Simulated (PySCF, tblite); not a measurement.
# C8H9FGe: geometry, infrared bands and NMR shifts

Aim: predict the infrared bands and NMR shifts of C8H9FGe (`C#C[C@H]1C/C(=[CH]/[GeH2][F])C1=C`).

The runs use tblite 0.8.0 and PySCF 2.14.0, with density-fitted response routines of our own; the level of theory stands in each step. All values are computed, except where a source is named. Atoms are numbered from 0 throughout.

**1. The starting structure**

19 atoms, charge 0, multiplicity 1; geometry from: force field or distance geometry start.

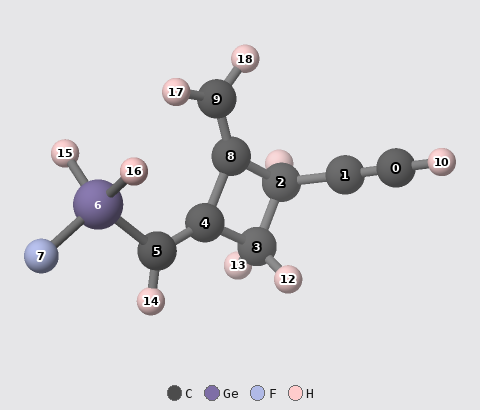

The starting geometry (carbon dark grey, germanium purple, fluorine light blue, hydrogen pink), atoms numbered.

**2. Geometry optimisation with GFN2-xTB**

Job settings and geometry (Å):

```
{"job": {"kind": "relax", "xc": "GFN2-xTB", "basis": "xTB"}, "charge": 0, "multiplicity": 1}
C     -3.175800     1.871700     0.188900
C     -2.522800     0.895900    -0.027200
C     -1.695400    -0.313700    -0.266000
C     -0.910800    -0.221100    -1.498400
C      0.357900    -0.253500    -0.701900
C      1.642000    -0.217700    -1.041400
Ge     3.037800    -0.262000     0.280600
F      4.608300    -0.196300    -0.504900
C     -0.470400    -0.332800     0.573100
C     -0.238700    -0.400100     1.880700
H     -3.772200     2.735800     0.370000
H     -2.293900    -1.254500    -0.180000
H     -1.021400     0.722000    -2.052600
H     -1.005300    -1.135700    -2.129300
H      1.923200    -0.150500    -2.080200
H      2.921900    -1.576700     1.113000
H      2.888300     0.955700     1.234900
H      0.776600    -0.408800     2.252200
H     -1.059100    -0.448500     2.581000
```

Started as:

```console
> OMP_NUM_THREADS=1 python probes_run.py task.json out
```

One launch serves the whole session: the jobs run in the order shown.

Standard output:

```text
step      E/eV     max force
  0    -769.04034    3.552
  1    -769.22726    3.011
  2    -769.20550    4.811
  3    -769.32088    0.409
  4    -769.34895    0.381
  5    -769.39951    0.876
  6    -769.41579    0.369
  7    -769.43046    0.337
  8    -769.44008    0.470
  9    -769.44881    0.310
 10    -769.45560    0.259
 11    -769.46121    0.187
 12    -769.46630    0.213
 13    -769.47135    0.238
 14    -769.47679    0.285
 15    -769.48200    0.209
 16    -769.48560    0.139
 17    -769.48778    0.132
 18    -769.48952    0.146
 19    -769.49106    0.115
 20    -769.49221    0.090
 21    -769.49309    0.072
 22    -769.49392    0.078
 23    -769.49468    0.095
 24    -769.49530    0.073
 25    -769.49581    0.051
 26    -769.49635    0.078
 27    -769.49700    0.092
 28    -769.49762    0.088
 29    -769.49804    0.044
 30    -769.49829    0.035
 31    -769.49847    0.042
 32    -769.49859    0.036
 33    -769.49869    0.025
 34    -769.49877    0.022
 35    -769.49889    0.032
 36    -769.49905    0.041
 37    -769.49926    0.043
 38    -769.49948    0.039
 39    -769.49973    0.036
 40    -769.50001    0.056
 41    -769.50029    0.051
 42    -769.50049    0.027
 43    -769.50062    0.022
 44    -769.50072    0.025
 45    -769.50080    0.028
 46    -769.50088    0.021
 47    -769.50093    0.014
 48    -769.50095    0.013
 49    -769.50098    0.014
 50    -769.50101    0.012
 51    -769.50103    0.012
 52    -769.50105    0.010
 53    -769.50106    0.010
 54    -769.50108    0.010
 55    -769.50109    0.009
```

Step by step: (not every step is listed) (the energy doesn't fall at every step)

```tsv
step	energy from step 0 (eV)	largest force (eV/Å)
0	0.0000	3.5523
1	-0.1869	3.0110
2	-0.1652	4.8114
3	-0.2805	0.4089
4	-0.3086	0.3811
5	-0.3592	0.8756
6	-0.3755	0.3690
7	-0.3901	0.3366
8	-0.3997	0.4697
12	-0.4260	0.2132
16	-0.4453	0.1386
20	-0.4519	0.0898
24	-0.4550	0.0731
28	-0.4573	0.0885
32	-0.4583	0.0358
36	-0.4587	0.0414
40	-0.4597	0.0560
44	-0.4604	0.0247
48	-0.4606	0.0126
50	-0.4607	0.0116
51	-0.4607	0.0123
52	-0.4607	0.0103
53	-0.4607	0.0097
54	-0.4607	0.0096
55	-0.4607	0.0093
```

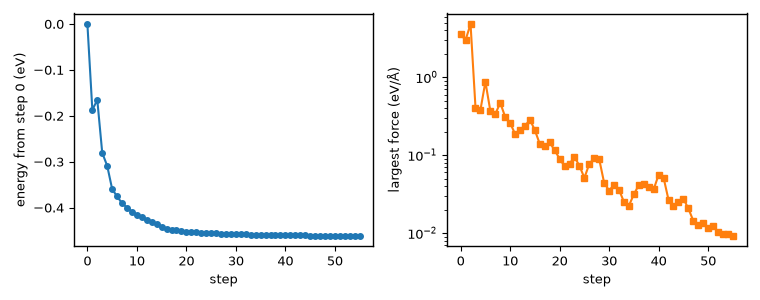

Energy and force, step by step.

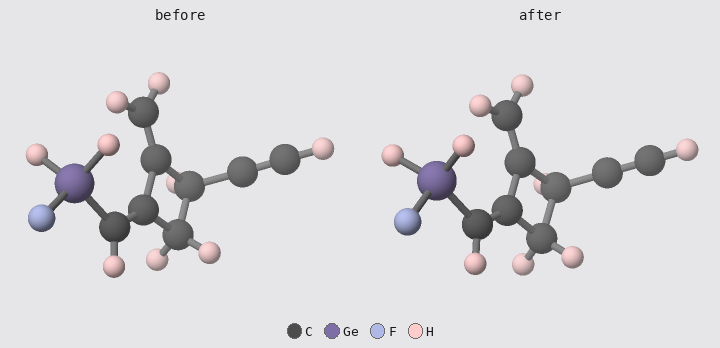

The geometry before (left) and after (right).

Close pairs (by a distance rule), those that changed most:

```tsv
bond	before (Å)	after (Å)	change (Å)
C2–C3	1.464	1.553	+0.090
C4–C8	1.522	1.460	-0.063
Ge6–H15	1.560	1.507	-0.053
Ge6–H16	1.554	1.506	-0.048
C1–C2	1.485	1.442	-0.042
C2–C8	1.485	1.521	+0.036
C3–H13	1.115	1.089	-0.026
C2–H11	1.118	1.093	-0.025
```

The final coordinates are the input of the step that follows.

**3. Harmonic vibrations with GFN2-xTB**

Job settings and geometry (Å):

```
{"job": {"kind": "ir", "xc": "GFN2-xTB", "basis": "xTB"}, "charge": 0, "multiplicity": 1}
C     -3.249653     1.865086     0.189003
C     -2.608190     0.876413    -0.019984
C     -1.790295    -0.284764    -0.271880
C     -0.919472    -0.222861    -1.556771
C      0.308665    -0.270736    -0.678200
C      1.614036    -0.243910    -0.930147
Ge     3.037377    -0.278790     0.393430
F      4.495523    -0.203270    -0.573625
C     -0.501148    -0.333792     0.534549
C     -0.238525    -0.394862     1.828808
H     -3.827452     2.720769     0.372424
H     -2.396653    -1.190349    -0.187588
H     -1.026760     0.697412    -2.129516
H     -1.035313    -1.075566    -2.224020
H      1.945129    -0.184681    -1.960608
H      3.242468    -1.556199     1.166291
H      3.188652     0.928362     1.281084
H      0.776970    -0.418128     2.195356
H     -1.025162    -0.420883     2.563934
```

Standard output:

```text
mode    cm-1     km/mol
  1      21.4      2.23
  2      56.9      3.61
  3      79.9      2.50
  4     116.8      1.87
  5     132.6      0.75
  6     153.1      5.71
  7     199.0      0.41
  8     254.1      0.14
  9     264.5      2.44
 10     336.7      4.16
 11     381.8      4.28
 12     452.0     84.38
 13     462.0      3.48
 14     478.2    166.97
 15     565.0     12.78
 16     581.6      5.60
 17     627.9     62.43
 18     645.2     27.37
 19     660.9      9.82
 20     671.0    107.87
 21     678.4     37.76
 22     711.1     20.03
 23     789.3     30.81
 24     794.8    257.77
 25     835.6     10.49
 26     855.4      0.94
 27     882.0     13.97
 28     930.6      3.18
 29     994.7      1.35
 30    1055.6      5.02
 31    1071.5      5.80
 32    1089.6      1.24
 33    1145.6      0.67
 34    1158.8      4.53
 35    1211.2      1.90
 36    1243.6     16.01
 37    1273.3      9.67
 38    1387.1      0.99
 39    1438.0      3.70
 40    1685.7     45.22
 41    1727.9      7.96
 42    1906.5    222.52
 43    1958.6    546.92
 44    2289.1     17.00
 45    2940.5     25.37
 46    2998.0     27.00
 47    3008.1     18.13
 48    3015.5     18.50
 49    3064.5     36.58
 50    3119.0     24.88
 51    3400.1      5.34
```

Which atoms move in the most intense modes:

```tsv
cm⁻¹	km/mol	atoms
452	84.4	H15 33 %, H16 33 %
478	167.0	F7 74 %, Ge6 21 %
628	62.4	H10 35 %, C5 26 %
671	107.9	H15 27 %, H10 22 %, H16 18 %
795	257.8	H16 48 %, H15 47 %
1686	45.2	C4 62 %, C5 35 %
1906	222.5	H15 57 %, H16 42 %
1959	546.9	H16 56 %, H15 42 %
```

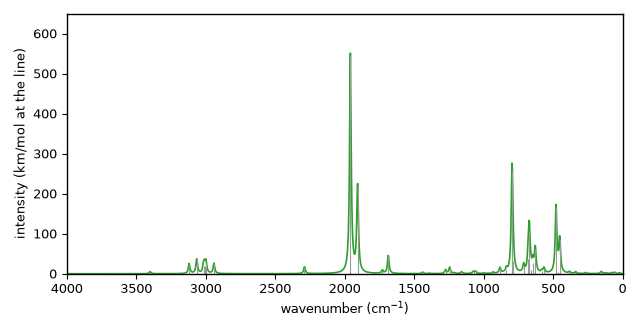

The infrared spectrum from these modes, unscaled. Lines are broadened to a width of 14 cm⁻¹ (Lorentzian).

**4. Shielding tensors: PBE0/pcSseg-1**

Same as in step 3 but for these lines:

```diff
@@ -1,2 +1,2 @@
-{"job": {"kind": "ir", "xc": "GFN2-xTB", "basis": "xTB"}, "charge": 0, "multiplicity": 1}
+{"job": {"kind": "nmr", "xc": "PBE0", "basis": "pcSseg-1"}, "charge": 0, "multiplicity": 1}
 C     -3.249653     1.865086     0.189003
```

Level: GIAO PBE0/pcSseg-1 NMR shielding, non-relativistic, gas phase.

Standard output:

```text
coarse grid: 76408 points
cycle   1  E = -2485.8581169510  dE =  8.081e-01  |g| = 1.116e+00  |ddm| = 4.573e+00
cycle   2  E = -2485.7160782563  dE =  1.420e-01  |g| = 1.471e+00  |ddm| = 1.816e+00
cycle   3  E = -2485.9939092913  dE = -2.778e-01  |g| = 2.383e-01  |ddm| = 1.202e+00
cycle   4  E = -2486.0022651837  dE = -8.356e-03  |g| = 6.686e-02  |ddm| = 2.330e-01
cycle   5  E = -2486.0027654124  dE = -5.002e-04  |g| = 2.668e-02  |ddm| = 6.391e-02
cycle   6  E = -2486.0029213104  dE = -1.559e-04  |g| = 8.455e-03  |ddm| = 2.373e-02
cycle   7  E = -2486.0029371711  dE = -1.586e-05  |g| = 2.139e-03  |ddm| = 8.045e-03
cycle   8  E = -2486.0029382255  dE = -1.054e-06  |g| = 7.421e-04  |ddm| = 2.973e-03
final grid: 162656 points
cycle   9  E = -2486.0028403153  dE =  2.531e-07  |g| = 1.350e-03  |ddm| = 4.248e-03
cycle  10  E = -2486.0028390574  dE =  1.258e-06  |g| = 2.537e-03  |ddm| = 3.803e-03
cycle  11  E = -2486.0028408057  dE = -1.748e-06  |g| = 1.543e-04  |ddm| = 2.466e-03
cycle  12  E = -2486.0028408106  dE = -4.885e-09  |g| = 3.842e-05  |ddm| = 1.348e-04
cycle  13  E = -2486.0028408109  dE = -3.247e-10  |g| = 1.022e-05  |ddm| = 3.832e-05
converged SCF energy = -2486.0028408109

GIAO shielding tensors (ppm)
atom      isotropic    diamagn.    paramagn.     s11        s22        s33       span
  0 C      109.775     258.099    -148.323     41.240     44.159    243.928    202.688
  1 C       96.917     260.469    -163.552     -8.780      2.053    297.477    306.256
  2 C      157.371     251.743     -94.371    146.622    159.207    166.285     19.663
  3 C      146.316     251.272    -104.956    132.030    141.691    165.226     33.196
  4 C       23.708     257.372    -233.664    -89.268     26.369    134.023    223.291
  5 C       60.425     258.275    -197.850    -30.349     65.227    146.397    176.746
  6 Ge    1324.665    2753.867   -1429.202   1199.783   1264.241   1509.972    310.189
  7 F      428.905     471.853     -42.947    393.905    421.653    471.158     77.253
  8 C       29.321     259.256    -229.935    -75.942     33.479    130.427    206.369
  9 C       70.952     258.236    -187.284    -26.342     71.579    167.619    193.960
 10 H       30.029      34.463      -4.434     25.040     25.096     39.951     14.911
 11 H       28.193      28.030       0.163     24.281     27.292     33.007      8.726
 12 H       28.851      29.525      -0.675     25.466     28.638     32.447      6.981
 13 H       28.591      29.720      -1.128     25.132     27.584     33.057      7.925
 14 H       25.618      31.722      -6.103     23.265     24.360     29.230      5.965
 15 H       25.849      27.907      -2.059     18.974     22.272     36.300     17.325
 16 H       25.837      28.248      -2.411     19.047     22.312     36.154     17.107
 17 H       26.646      33.179      -6.533     24.502     25.563     29.871      5.369
 18 H       26.222      30.106      -3.884     24.298     24.709     29.659      5.360
```

It took 1.8 min on 1 thread of Arm Neoverse N1, shared host; peak memory 1.1 GiB.

The references, computed at this level on geometries of the same kind, shield at (ppm): ¹H TMS 31.72, ¹³C TMS 186.9, ¹⁹F CFCl3 170.9, ⁷³Ge GeMe4 1331. Their shielding less the atom's gives the shift. The references are single molecules in the gas phase, so shifts against H2O, NH3, PH3, H3PO4 or CFCl3 are not on the usual liquid scales and can be off by tens of ppm.

```tsv
atoms	environment	σ (ppm)	δ (ppm)
C4	fully substituted alkene carbon	23.7	163.2
C8	fully substituted alkene carbon	29.3	157.6
C5	alkene CH	60.4	126.5
C9	terminal =CH2 carbon	71.0	116.0
C1	alkyne carbon	96.9	90.0
C0	terminal alkyne carbon	109.8	77.1
C3	allylic sp3 CH2	146.3	40.6
C2	allylic sp3 CH	157.4	29.6
H14	hydrogen on an alkene CH	25.62	6.10
H16	hydrogen on a germanium bonded to C, F	25.84	5.88
H15	hydrogen on a germanium bonded to C, F	25.85	5.87
H18	hydrogen on a terminal =CH2 carbon	26.22	5.49
H17	hydrogen on a terminal =CH2 carbon	26.65	5.07
H11	hydrogen on an allylic sp3 CH	28.19	3.52
H13	hydrogen on an allylic sp3 CH2	28.59	3.13
H12	hydrogen on an allylic sp3 CH2	28.85	2.87
H10	hydrogen on a terminal alkyne carbon	30.03	1.69
Ge6	germanium bonded to C, F, 2 H	1325	6
F7	fluorine bonded to Ge	428.9	-258.0
```

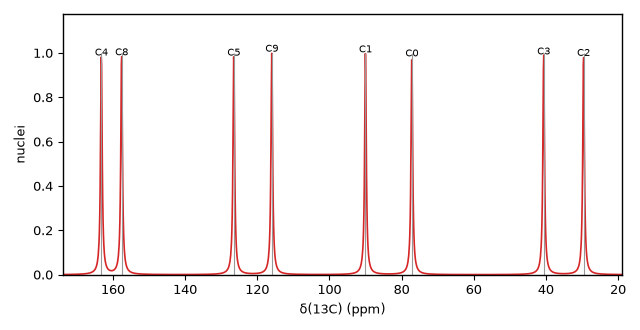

¹³C lines at the computed shifts, without couplings. Lines are broadened to a width of 0.53 ppm (Lorentzian).

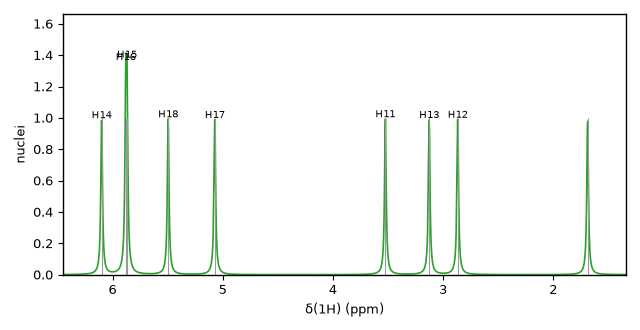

¹H lines at the computed shifts, without couplings. Lines are broadened to a width of 0.02 ppm (Lorentzian).

The run also stored atomic charges by several schemes (e):

```tsv
atoms	Mulliken	IAO	Hirshfeld	ESP fit
C0	-0.39	-0.25	-0.12	-0.44
C1	0.33	-0.03	-0.04	-0.05
C2	-0.28	-0.14	-0.01	0.20
C3	0.01	-0.27	-0.06	-0.39
C4	-0.10	0.03	0.00	0.21
C5	-0.45	-0.43	-0.14	-0.51
Ge6	0.81	0.95	0.43	0.66
F7	-0.51	-0.55	-0.27	-0.36
C8	-0.24	0.01	0.00	0.00
C9	-0.02	-0.31	-0.09	-0.45
```

Hirshfeld charges:

C0 -0.12; C1 -0.04; C2 -0.01; C3 -0.06; C4 0.00; C5 -0.14; Ge6 0.43; F7 -0.27; C8 0.00; C9 -0.09; H10 0.09; H11 0.06; H12 0.05; H13 0.05; H14 0.05; H15 -0.06; H16 -0.06; H17 0.05; H18 0.06

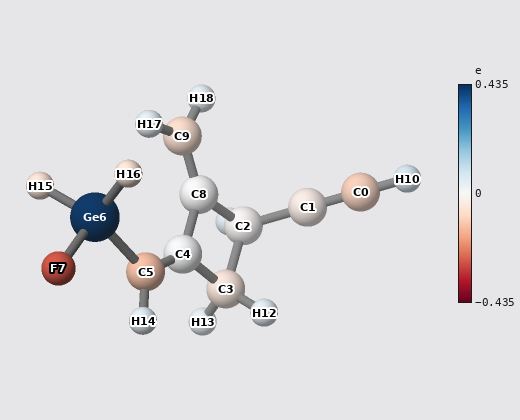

Hirshfeld charges, as colours on the atoms.

Mayer bond orders: C0–C1 2.52, C1–C2 0.98, C2–C3 1.03, C3–C4 1.07, C4–C5 1.73, C5–Ge6 0.90, Ge6–F7 0.77, C4–C8 1.00, C8–C9 2.01, C8–C2 0.98.

Ring of atoms C2, C3, C4, C8: NICS(0) 4.4, NICS(1) -1.4, NICS(1)zz 2.0 ppm (means of both faces).

**5. Results**

| quantity | value |
| --- | --- |
| strongest single infrared mode (GFN2-xTB) | 1959 cm⁻¹, 547 km/mol |
| zero-point energy (GFN2-xTB) | 82.6 kcal/mol |
| ¹³C shifts against TMS (PBE0/pcSseg-1) | 163.2, 157.6, 126.5, 116.0, 90.0, 77.1, 40.6, 29.6 ppm |
| ¹H shifts against TMS (PBE0/pcSseg-1) | 6.10, 5.88, 5.87, 5.49, 5.07, 3.52, 3.13, 2.87, 1.69 ppm |
| ⁷³Ge shifts against GeMe4 (PBE0/pcSseg-1) | 6 ppm |
| ¹⁹F shifts against CFCl3 (PBE0/pcSseg-1) | -258.0 ppm |

**Reading.** The optimisation took 55 steps and gained 0.461 eV; among the close pairs (by a distance rule), C2–C3 changed most, from 1.464 to 1.553 Å. All 51 modes are real, so the xTB geometry is a minimum. The strongest single mode, at 1959 cm⁻¹, moves mainly H16 and H15. Unscaled tight-binding wavenumbers are off by several per cent, some by more. Its intensities can rank the bands wrongly. H14 (hydrogen on an alkene CH) lies farthest downfield among hydrogen, at 6.10 ppm; a vinylic proton, deshielded by the sp2 carbon and the C=C anisotropy. Spin-orbit coupling is left out, which matters for shieldings and couplings at and beside the heavy atoms.
